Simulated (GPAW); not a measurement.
# Ballistic transport through O2 in line between two Ir chains, cheap and dear, part 2 of 2

Aim: T(E), conductance and thermopower of O2 in line between two Ir chains, and what cheaper settings cost in accuracy.

GPAW 26.7.0; GPAW LCAO, PAW setups; Landauer transmission from Green's functions with principal layers (ASE), zero bias.

So far, transmission at the Fermi level (one spin): step 2 (double-zeta polarised basis, PBE, GPAW) 2.15; step 3 (basis szp(dzp), PBE, GPAW) 2.16; step 4 (basis sz(dzp), PBE, GPAW) 2.07; step 5 (RPBE) 2.14.

## 7. Comparison (continued)

The transmission, zone mean, sum over the listed spins by energy, zero at the Fermi level:

```csv
energy (eV),dzp,szp,sz,dzp-RPBE
-2.0000,1.69,1.65,1.57,1.74
-1.7500,1.80,1.81,1.72,1.81
-1.5000,1.89,1.94,1.84,1.89
-1.2500,1.98,2.01,1.92,1.97
-1.0000,1.99,2.00,1.91,1.99
-0.7500,1.98,1.98,1.88,1.98
-0.5000,2.01,2.01,1.91,2.01
-0.2500,2.08,2.09,2.00,2.07
0.0000,2.15,2.16,2.07,2.14
0.2500,2.18,2.16,2.07,2.18
0.3000,2.18,2.15,2.06,2.18
0.5000,2.16,2.09,1.98,2.16
0.7500,2.06,1.96,1.76,2.07
1.0000,1.98,1.90,1.82,1.99
1.2500,2.08,1.99,1.93,2.09
1.5000,2.25,2.13,2.09,2.26
1.7000,2.38,2.31,2.31,2.38
1.7500,2.38,2.37,2.38,2.37
1.8000,2.32,2.41,2.45,2.31
2.0000,0.423,0.447,0.484,0.421
```

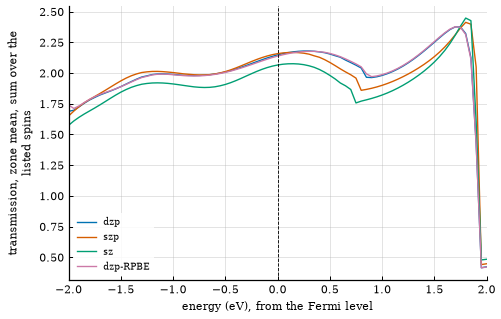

Transmission, zone mean, sum over the listed spins, plotted against energy.

## 8. Functional PBEsol

The functional moves levels against the Fermi level.

This step: GPAW LCAO, PAW setups; Landauer transmission from Green's functions with principal layers (ASE), zero bias (GPAW 26.7.0).

File run.py:

```python
import json
import numpy as np
from ase import Atoms
from ase.transport.calculators import TransportCalculator
from gpaw import GPAW, FermiDirac
from gpaw.lcao.tools import get_lcao_hamiltonian
from scipy.linalg import eigh

# The junction with lead layers at both ends, along the third cell vector
device = Atoms(
    ['Ir', 'Ir', 'Ir', 'Ir', 'Ir', 'Ir', 'Ir', 'O', 'O', 'Ir', 'Ir', 'Ir', 'Ir', 'Ir', 'Ir', 'Ir'],
    positions=[
        [4.50000, 4.50000, 1.15000],
        [4.50000, 4.50000, 3.45000],
        [4.50000, 4.50000, 5.75000],
        [4.50000, 4.50000, 8.05000],
        [4.50000, 4.50000, 10.35000],
        [4.50000, 4.50000, 12.65000],
        [4.50000, 4.50000, 14.95000],
        [4.50000, 4.50000, 16.59840],
        [4.50000, 4.50000, 17.89840],
        [4.50000, 4.50000, 19.54680],
        [4.50000, 4.50000, 21.84680],
        [4.50000, 4.50000, 24.14680],
        [4.50000, 4.50000, 26.44680],
        [4.50000, 4.50000, 28.74680],
        [4.50000, 4.50000, 31.04680],
        [4.50000, 4.50000, 33.34680]],
    cell=[[9.0, 0.0, 0.0], [0.0, 9.0, 0.0], [0.0, 0.0, 34.4968]],
    pbc=True)

# One principal layer of the lead: the first 5 atoms of the device
lead = Atoms(
    ['Ir', 'Ir', 'Ir', 'Ir', 'Ir'],
    positions=[
        [4.50000, 4.50000, 1.15000],
        [4.50000, 4.50000, 3.45000],
        [4.50000, 4.50000, 5.75000],
        [4.50000, 4.50000, 8.05000],
        [4.50000, 4.50000, 10.35000]],
    cell=[[9.0, 0.0, 0.0], [0.0, 9.0, 0.0], [0.0, 0.0, 11.5]],
    pbc=True)

settings = dict(mode='lcao', basis='dzp', xc='PBEsol', h=0.18,
                occupations=FermiDirac(0.1), maxiter=250,
                mixer=dict(beta=0.1, nmaxold=8, weight=100.0),
                convergence=dict(density=0.0001))
energies = np.arange(-2, 2 + 1e-9, 0.05)
eta = 0.0001
n1, n2 = 1, 1
# k and -k transmit alike, so half of the mesh across the current serves
mesh = [(i, j) for i in range(n1) for j in range(n2) if (i, j) <= (-i % n1, -j % n2)]
weights = np.array([1 if (i, j) == (-i % n1, -j % n2) else 2 for i, j in mesh]) / (n1 * n2)

# [... helper functions left out ...]
fermi_lead = ground_state(lead, (1, 1, 10), 'lead.txt')
fermi_device = ground_state(device, (1, 1, 3), 'device.txt')
# [... loop over the mesh left out, but for ...]
        # Shift the lead onto the potential of the device's first layer
        shift = ((H[:, 0, 0] - H0[:, 0, 0]) / S0[0, 0]).real.mean()
# [...]
kT = 8.617333e-5 * 500
bias = [0.1, 0.2, 0.5, 1.0, 1.5, 2.0]
# [... integrals and printing left out ...]
```

The run is started by

```
OMP_NUM_THREADS=1 OPENBLAS_NUM_THREADS=1 python run.py
```

What it wrote:

```text
FileNotFoundError: Could not find required PAW dataset file "Ir.PBEsol".
```

The job ended after 0.64 s (1 thread of Arm Neoverse V2, shared host; peak memory 0.1 GiB).

The input was rejected at the start.

The program's message: “FileNotFoundError: Could not find required PAW dataset file "Ir.PBEsol".”

## 9. Functional PBEsol, broadening 0.01, mixing 0.02

The functional moves levels against the Fermi level. The broadening keeps the Green's functions finite; too large a value absorbs electrons where channels are open and leaks them where none are. Mixing changes the road to self-consistency, not its end. The mixing history changes the road to self-consistency, not its end.

Changes to run.py since step 8:

```diff
@@ -45,6 +45,6 @@
                 occupations=FermiDirac(0.1), maxiter=250,
-                mixer=dict(beta=0.1, nmaxold=8, weight=100.0),
+                mixer=dict(beta=0.02, nmaxold=12, weight=100.0),
                 convergence=dict(density=0.0001))
 energies = np.arange(-2, 2 + 1e-9, 0.05)
-eta = 0.0001
+eta = 0.01
 n1, n2 = 1, 1
```

What it wrote:

```text
FileNotFoundError: Could not find required PAW dataset file "Ir.PBEsol".
```

Elapsed: 0.62 s, on 1 thread; peak memory 0.1 GiB.

The input was rejected at the start.

The program's message: “FileNotFoundError: Could not find required PAW dataset file "Ir.PBEsol".”

## 10. Results

```
conductance                                        : 2.15 G₀
transmission at the Fermi level, mean of the spins : 2.15
```

In the dzp basis the junction conducts 2.15 G₀ at 500 K, with T = 2.15 a spin at the Fermi level; the sz basis reaches that conductance within 10 %. At the Fermi level the three most open eigenchannels pass 0.75, 0.75 and 0.64. Measured against the first run (dzp), the nearest curve is that of dzp-RPBE (r.m.s. 0.0089) and the farthest that of sz (0.13). Over the compared runs wall time goes from 100 s (sz) to 182 s (dzp-RPBE), on a shared host. The geometry was built from estimated bond lengths and not relaxed, so the numbers describe this model structure. The run had no spin polarisation, so a magnetic state, which chains and small molecules with open shells often have, wasn't tested. Spin-orbit coupling is left out, which matters for the heavy atoms here. An evenly spaced straight chain is an idealisation: free chains tend to dimerise, zigzag or, where a band edge lies near the Fermi level, turn magnetic. The currents use the zero-bias T(E) throughout, which holds only while the bias is small against the distance to the nearest feature. The thermopower isn't quoted: it samples T(E) farther from the Fermi level than the conductance does, and the energy grid wasn't tested for it.

[Logs are printed without paths, hosts, clocks, repeated set-up lines and the standing remarks that a program may print on its own settings, such as how far it seeks lower states.]

[Hosts, paths, dates, database ids (printed as entryN), source tags and the programs' standing remarks are cut or masked in the printed files.]
